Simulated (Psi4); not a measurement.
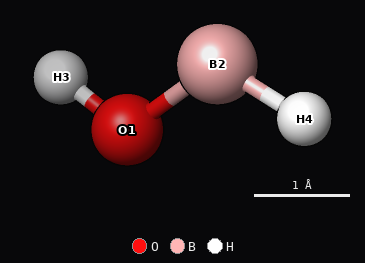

**Figure 1.** The input geometry (ball-and-stick view, seen at a tilt; atoms are numbered from 1 in the order of the input). Bond lengths as drawn: B–H 1.19 Å, B–O 1.34 Å and H–O 0.96 Å.

# BH$_{2}$O: geometry relaxation (part 1 of 3)

- system: BH$_{2}$O, multiplicity 2
- method: BP86/def2-SVP, UKS (Psi4 1.11)

The program's output
```
Psi4 1.11 release

gradient() will perform analytic gradient computation.

   => Loading Basis Set <=

    Name: DEF2-SVP
    Role: ORBITAL
    Keyword: BASIS

         ---------------------------------------------------------
                                   SCF
                              UKS Reference
                        1 Threads,   1525 MiB Core
         ---------------------------------------------------------

  ==> Geometry <==

    Molecular point group: c1
    Full point group: C1

    Geometry (in Angstrom), charge = 0, multiplicity = 2:

       Center              X                  Y                   Z               Mass
    ------------   -----------------  -----------------  -----------------  -----------------
         O           -0.000000131300     0.005246098342    -0.561767398588    15.994914619570
         B           -0.000000131300     0.005246098342     0.777963601412    11.009305360000
         H           -0.000000131300     0.885707728308    -0.951528425414     1.007825032230
         H            0.000003649421    -1.026274581802     1.368845634361     1.007825032230

  Running in c1 symmetry.

  Rotational constants: A =     11.55442  B =      1.13096  C =      1.03013 [cm^-1]
  Rotational constants: A = 346392.77622  B =  33905.29831  C =  30882.48718 [MHz]
  Nuclear repulsion =   25.895284830122296

  Charge       = 0
  Multiplicity = 2
  Electrons    = 15
  Nalpha       = 8
  Nbeta        = 7

  ==> Algorithm <==

  SCF Algorithm Type is DF.
  DIIS enabled.
  MOM disabled.
  Fractional occupation disabled.
  Guess Type is SAD.
  Energy threshold   = 1.00e-08
  Density threshold  = 1.00e-08
  Integral threshold = 1.00e-12

  ==> Primary Basis <==

  Basis Set: DEF2-SVP
    Blend: DEF2-SVP
    Number of shells: 18
    Number of basis functions: 38
    Number of Cartesian functions: 40
    Spherical Harmonics?: true
    Max angular momentum: 2

  ==> DFT Potential <==

   => LibXC <=

    Version 7.1.2

   => Composite Functional: BP86 <=

    BP86 GGA Exchange-Correlation Functional

    Deriv               =              1
    GGA                 =           TRUE
    Meta                =          FALSE

    Exchange Hybrid     =          FALSE
    MP2 Hybrid          =          FALSE

   => Exchange Functionals <=

    1.0000     XC_GGA_X_B88

   => Correlation Functionals <=

    1.0000     XC_GGA_C_P86

   => LibXC Density Thresholds  <==

    XC_GGA_C_P86:  1.00E-15
    XC_GGA_X_B88:  1.00E-15

   => Molecular Quadrature <=

    Radial Scheme          =       TREUTLER
    Pruning Scheme         =           NONE
    Nuclear Scheme         =       TREUTLER

    Blocking Scheme        =         OCTREE
    BS radius alpha        =              1
    Pruning alpha          =              1
    Radial Points          =             75
    Spherical Points       =            302
    Total Points           =          87565
    Total Blocks           =            705
    Max Points             =            254
    Max Functions          =             38
    Weights Tolerance      =       1.00E-15

   => Loading Basis Set <=

    Name: (DEF2-SVP AUX)
    Role: JKFIT
    Keyword: DF_BASIS_SCF

  ==> Integral Setup <==

  DFHelper Memory: AOs need 0.003 GiB; user supplied 1.026 GiB.
  SCF_SUBTYPE=INCORE selected. In-core MEM_DF algorithm will be used.
  Using in-core AOs.

  ==> MemDFJK: Density-Fitted J/K Matrices <==

    J tasked:                   Yes
    K tasked:                    No
    wK tasked:                   No
    Memory [MiB]:              1050
    Algorithm:                 Core
    Schwarz Cutoff:           1E-12
    Mask sparsity (%):       0.0000
    Fitting Condition:        1E-10

   => Auxiliary Basis Set <=

  Basis Set: (DEF2-SVP AUX)
    Blend: DEF2-UNIVERSAL-JKFIT
    Number of shells: 62
    Number of basis functions: 188
    Number of Cartesian functions: 222
    Spherical Harmonics?: true
    Max angular momentum: 4

  Cached 100.0% of DFT collocation blocks in 0.092 [GiB].

  Minimum eigenvalue in the overlap matrix is 2.2630417091E-02.
  Reciprocal condition number of the overlap matrix is 5.4969973592E-03.
    Using symmetric orthogonalization.

  ==> Pre-Iterations <==

  SCF Guess: Superposition of Atomic Densities via on-the-fly atomic UHF (no occupation information).

   -------------------------
    Irrep   Nso     Nmo
   -------------------------
     A         38      38
   -------------------------
    Total      38      38
   -------------------------

  ==> Iterations <==

                           Total Energy        Delta E     RMS |[F,P]|

   @DF-UKS iter SAD:  -100.75301799916039   -1.00753e+02   0.00000e+00
   @DF-UKS iter   1:  -100.99243066608396   -2.39413e-01   1.63679e-02 DIIS/ADIIS
   @DF-UKS iter   2:  -100.40040234897367    5.92028e-01   3.50747e-02 DIIS/ADIIS
   @DF-UKS iter   3:  -101.13975639035006   -7.39354e-01   3.64924e-03 DIIS/ADIIS
   @DF-UKS iter   4:  -101.15238090371570   -1.26245e-02   1.01168e-03 DIIS/ADIIS
   @DF-UKS iter   5:  -101.15323059285986   -8.49689e-04   1.40202e-04 DIIS/ADIIS
   @DF-UKS iter   6:  -101.15324704391242   -1.64511e-05   1.95709e-05 DIIS
   @DF-UKS iter   7:  -101.15324735637287   -3.12460e-07   4.39582e-06 DIIS
   @DF-UKS iter   8:  -101.15324736897279   -1.25999e-08   9.37211e-07 DIIS
   @DF-UKS iter   9:  -101.15324736975458   -7.81796e-10   1.26209e-07 DIIS
   @DF-UKS iter  10:  -101.15324736978167   -2.70859e-11   2.92136e-08 DIIS
   @DF-UKS iter  11:  -101.15324736978282   -1.15108e-12   4.55525e-09 DIIS
  Energy and wave function converged.

  ==> Post-Iterations <==

   Electrons on quadrature grid:
      Nalpha   =    8.0000000718 ; deviation = 7.184e-08
      Nbeta    =    7.0000000075 ; deviation = 7.481e-09
      Ntotal   =   15.0000000793 ; deviation = 7.932e-08

   @Spin Contamination Metric:   1.750970087E-03
   @S^2 Expected:                7.500000000E-01
   @S^2 Observed:                7.517509701E-01
   @S   Expected:                5.000000000E-01
   @S   Observed:                5.000000000E-01

    Orbital Energies [Eh]
    ---------------------

    Alpha Occupied:

       1A    -18.828478     2A     -6.568520     3A     -0.958289
       4A     -0.538015     5A     -0.384031     6A     -0.365839
       7A     -0.344330     8A     -0.158108

    Alpha Virtual:

       9A     -0.056289    10A      0.022128    11A      0.141553
      12A      0.160636    13A      0.199625    14A      0.256437
      15A      0.276269    16A      0.456373    17A      0.500727
      18A      0.640583    19A      0.860309    20A      0.864910
      21A      0.889056    22A      0.907667    23A      1.034628
      24A      1.068700    25A      1.192044    26A      1.286448
      27A      1.404038    28A      1.449956    29A      1.601567
      30A      1.712545    31A      1.872644    32A      2.118159
      33A      2.431111    34A      2.753989    35A      2.856343
      36A      2.999540    37A      3.182267    38A      3.553843

    Beta Occupied:

       1A    -18.827050     2A     -6.558908     3A     -0.954711
       4A     -0.533342     5A     -0.369369     6A     -0.350271
       7A     -0.342105

    Beta Virtual:

       8A     -0.074491     9A     -0.031692    10A      0.026008
      11A      0.152579    12A      0.177747    13A      0.220090
      14A      0.294280    15A      0.310968    16A      0.475598
      17A      0.510661    18A      0.659819    19A      0.869904
      20A      0.873036    21A      0.926176    22A      0.946933
      23A      1.065315    24A      1.078510    25A      1.214826
      26A      1.304689    27A      1.411602    28A      1.468693
      29A      1.623261    30A      1.730629    31A      1.902852
      32A      2.124124    33A      2.449986    34A      2.760180
      35A      2.857424    36A      3.012851    37A      3.188521
      38A      3.558619

    Final Occupation by Irrep:
              A
    DOCC [     7 ]
    SOCC [     1 ]
    NA   [     8 ]
    NB   [     7 ]

  @DF-UKS Final Energy:  -101.15324736978282

   => Energetics <=

    Nuclear Repulsion Energy =             25.8952848301222964
    One-Electron Energy =                -188.4397704219626632
    Two-Electron Energy =                  74.7378265356655334
    DFT Exchange-Correlation Energy =     -13.3465883136079899
    Empirical Dispersion Energy =           0.0000000000000000
    VV10 Nonlocal Energy =                  0.0000000000000000
    Total Energy =                       -101.1532473697828181

  UHF NO Occupations:
  HONO-2 :    6  A 1.9996529
  HONO-1 :    7  A 1.9995649
  HONO-0 :    8  A 1.0000000
  LUNO+0 :    9  A 0.0004351
  LUNO+1 :   10  A 0.0003471
  LUNO+2 :   11  A 0.0000728
  LUNO+3 :   12  A 0.0000186

Computation Completed

Properties will be evaluated at   0.000000,   0.000000,   0.000000 [a0]

Properties computed using the SCF density matrix

 Multipole Moments:

 ------------------------------------------------------------------------------------
     Multipole            Electronic (a.u.)      Nuclear  (a.u.)        Total (a.u.)
 ------------------------------------------------------------------------------------

 L = 1.  Multiply by 2.5417464519 to convert [e a0] to [Debye]
 Dipole X            :         -0.0000032            0.0000034            0.0000002
 Dipole Y            :          0.5444036           -0.1367549            0.4076487
 Dipole Z            :         -0.1457250           -0.3533863           -0.4991113
 Magnitude           :                                                    0.6444296

 ------------------------------------------------------------------------------------

	total time  =          8 seconds =       0.13 minutes

         ------------------------------------------------------------
                                   SCF GRAD
         ------------------------------------------------------------

  ==> Geometry <==

    Molecular point group: c1
    Full point group: C1

    Geometry (in Angstrom), charge = 0, multiplicity = 2:

       Center              X                  Y                   Z               Mass
    ------------   -----------------  -----------------  -----------------  -----------------
         O           -0.000000131300     0.005246098342    -0.561767398588    15.994914619570
         B           -0.000000131300     0.005246098342     0.777963601412    11.009305360000
         H           -0.000000131300     0.885707728308    -0.951528425414     1.007825032230
         H            0.000003649421    -1.026274581802     1.368845634361     1.007825032230

  Nuclear repulsion =   25.895284830122296

  ==> Basis Set <==

  Basis Set: DEF2-SVP
    Blend: DEF2-SVP
    Number of shells: 18
    Number of basis functions: 38
    Number of Cartesian functions: 40
    Spherical Harmonics?: true
    Max angular momentum: 2

  ==> DFJKGrad: Density-Fitted SCF Gradients <==

    Gradient:                    1
    J tasked:                  Yes
    K tasked:                   No
    wK tasked:                  No
    Integrals threads:           1
    Memory [MiB]:             1144
    Schwarz Cutoff:          1E-12
    Fitting Condition:       1E-10

   => Auxiliary Basis Set <=

  Basis Set: (DEF2-SVP AUX)
    Blend: DEF2-UNIVERSAL-JKFIT
    Number of shells: 62
    Number of basis functions: 188
    Number of Cartesian functions: 222
    Spherical Harmonics?: true
    Max angular momentum: 4

   => Molecular Quadrature <=

    Radial Scheme          =       TREUTLER
    Pruning Scheme         =           NONE
    Nuclear Scheme         =       TREUTLER

    Blocking Scheme        =         OCTREE
    BS radius alpha        =              1
    Pruning alpha          =              1
    Radial Points          =             75
    Spherical Points       =            302
    Total Points           =          87565
    Total Blocks           =            705
    Max Points             =            254
    Max Functions          =             38
    Weights Tolerance      =       1.00E-15

  -Total Gradient:
     Atom            X                  Y                   Z
    ------   -----------------  -----------------  -----------------
       1       -0.000000062296     0.010919326842    -0.001315303386
       2       -0.000000027508    -0.010942319557     0.003982124211
       3        0.000000073242    -0.012489947975     0.006011885549
       4        0.000000016883     0.012476510847    -0.008726053871

	total time  =          1 seconds =       0.02 minutes

    			-----------------------------------------

    			 OPTKING 3.0: for geometry optimizations

    			        with contributions from

    			-----------------------------------------

	                            ===> Fragment 1 <==

	 Z (Atomic Numbers)          Masses                          Geom
	       8.000000            15.994915         -0.00000025  0.00991369 -1.06158653
	       5.000000            11.009305         -0.00000025  0.00991369  1.47013814
	       1.000000             1.007825         -0.00000025  1.67374503 -1.79812812
	       1.000000             1.007825          0.00000690 -1.93937789  2.58674336

	 - Coordinate -           - BOHR/RAD -       - ANG/DEG -
	 R(1,2)           =         2.531725           1.339731
	 R(1,3)           =         1.819568           0.962874
	 R(2,4)           =         2.246452           1.188771
	 B(1,2,4)         =         2.090995         119.805210
	 B(2,1,3)         =         1.987545         113.877920
	 D(3,1,2,4)       =         3.141593         180.000000

	        --- Internal Coordinate Step in ANG or DEG, aJ/ANG or AJ/DEG ---
	-------------------------------------------------------------------------------
	           Coordinate      Previous         Force          Change          New
	           ----------      --------        ------          ------        ------
	               R(1,2)       1.33973        0.03893        0.00436       1.34409
	               R(1,3)       0.96287        0.11409        0.01332       0.97620
	               R(2,4)       1.18877        0.12492        0.03130       1.22007
	             B(1,2,4)     119.80521        0.00023        1.08763     120.89284
	             B(2,1,3)     113.87792        0.00006        0.29917     114.17709
	           D(3,1,2,4)     180.00000       -0.00000        0.00000     180.00000
	-------------------------------------------------------------------------------

	                                 ==> Convergence Check <==

	Measures of convergence in internal coordinates in au.

	Criteria marked as inactive (o), active & met (*), and active & unmet ( ).

	----------------------------------------------------------------------------------------------~
	   Step    Total Energy     Delta E     Max Force     RMS Force      Max Disp      RMS Disp   ~
	----------------------------------------------------------------------------------------------~
	  Convergence Criteria     1.00e-06 *    3.00e-04 *             o    1.20e-03 *             o~
	----------------------------------------------------------------------------------------------~
	     1    -101.15324737   -1.01e+02      1.52e-02      8.70e-03 o    5.91e-02      2.76e-02 o  ~
	----------------------------------------------------------------------------------------------

Next Geometry in Ang
	Fragment 1 (Ang)

	    O   0.0000032737   0.0090626301  -0.5701814298
	    B   0.0000034570   0.0044874825   0.7738982017
	    H  -0.0000039449   0.9009886887  -0.9669578267
	    H   0.0000004697  -1.0446134581   1.3967544666

    Structure for next step:
    Molecular point group: c1
    Full point group: C1

    Geometry (in Angstrom), charge = 0, multiplicity = 2:

    O
    B             1    1.344087
    H             1    0.976199      2  114.177085
    H             2    1.220067      1  120.892838      3  179.999371

gradient() will perform analytic gradient computation.

  ==> Geometry <==

    Molecular point group: c1
    Full point group: C1

    Geometry (in Angstrom), charge = 0, multiplicity = 2:

       Center              X                  Y                   Z               Mass
    ------------   -----------------  -----------------  -----------------  -----------------
         O            0.000000399211     0.005431736466    -0.564456717506    15.994914619570
         B            0.000000399211     0.005431736466     0.779630700624    11.009305360000
         H            0.000000399211     0.896002038231    -0.964266848459     1.007825032230
         H           -0.000011095894    -1.041542982051     1.406054398392     1.007825032230

  Running in c1 symmetry.
```

The Psi4 run behind this (4 atoms in its input) took 31 s of wall time on one thread of Intel Xeon at 2.5 GHz (Skylake/Cascade Lake). Command: `psi4 -n 1 bh2o.inp bh2o.out`. The host was shared, so the time is rough.
